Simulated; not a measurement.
System: In2Se2 monolayer.

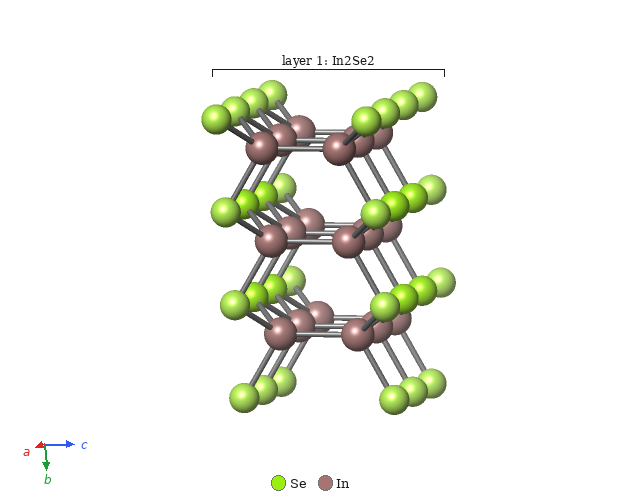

The structure (selenium green, indium brown). 2×2×1 cells are drawn. Some periodic images of atoms are drawn too.

The cell holds 4 atoms: 2 Se and 2 In. Cell: a = 3.950 Å, b = 3.950 Å, c = 23.355 Å, α = 90.0°, β = 90.0°, γ = 120.0°. Vacuum lies along c.

```xyz
4
Lattice="3.9502 0.0000 0.0000 -1.9751 3.4210 0.0000 0.0000 0.0000 23.3549" Properties=species:S:1:pos:R:3
Se    0.0000    2.2807    9.0000
In    0.0000    0.0000   10.3008
In    0.0000    0.0000   13.0541
Se    0.0000    2.2807   14.3549
```

Level of theory: plane-wave DFT, PBEsol-D3(BJ), built-in PAW. Settings: cutoff 420 eV, 12×12×1 k-mesh, smearing width 0.05 eV, 1 layers, stack In2Se2 monolayer. Semilocal functionals give gaps that are too small, and excitons are not included. The field series itself is without spin-orbit coupling.

Q: Give the electronic bands at this level of theory.

The 58 valence electrons fill 29 bands exactly, which allows a gap. The path shows an indirect gap of 1.84 eV (valence top between K and Γ, conduction bottom at Γ). The least direct gap is 1.93 eV.

The electronic bands at the labelled points (eV, zero at the Fermi level of the run, which the smearing sets inside the gap):

```csv
point,band 26,band 27,band 28,band 29,band 30,band 31,band 32,band 33
Γ,-1.32,-1.24,-1.24,-1.09,0.84,2.01,4.28,4.28
M,-2.57,-2.45,-2.25,-1.97,1.34,1.48,3.22,3.58
K,-3.83,-2.77,-2.28,-2.09,1.50,2.32,3.07,4.02
Γ,-1.32,-1.24,-1.24,-1.09,0.84,2.01,4.28,4.28
```

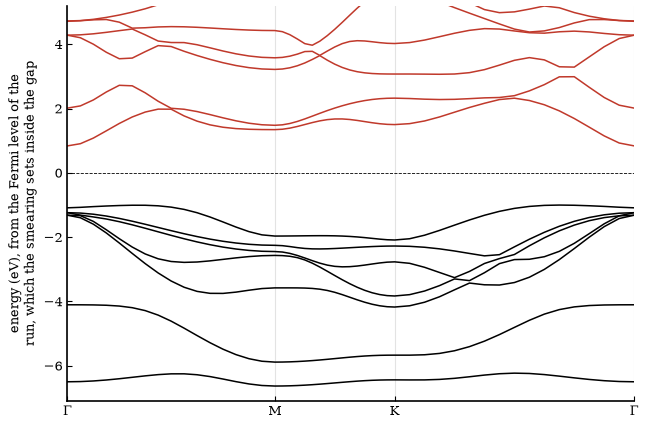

Electronic bands along the path; lines of filled and empty bands in two colours.

Wall times in the study that this comes from, which may hold more runs than are used here (InSe, 4 atoms, k-mesh 12×12×1, cutoff 420 eV), all on 4 threads of Arm Neoverse V2, shared host:

| run | level | runs | wall time |
| --- | --- | --- | --- |
| cell relaxation | PBEsol-D3(BJ) | 1 | 55 s |
| SCF, bands and DOS | PBEsol-D3(BJ) | 2 | 17 to 19 s each |
| SCF and bands | PBEsol-D3(BJ) | 3 | 11 to 12 s each |
| SCF and bands | PBE, spin-orbit | 2 | 75 to 79 s each |
| SCF and bands (altered settings) | PBEsol-D3(BJ) | 1 | 1.7 min |

[Logs are printed without paths, hosts, clocks, repeated set-up lines and the standing remarks that a program may print on its own settings, such as how far it seeks lower states.]

[Hosts, paths, dates, database ids (printed as entryN), source tags and the programs' standing remarks are cut or masked in the printed files.]

[Maps of the electrostatic potential energy from the program leave out the sawtooth potential of an applied field or a dipole correction, so their vacuum need not be flat; planar profiles and work functions include it.]
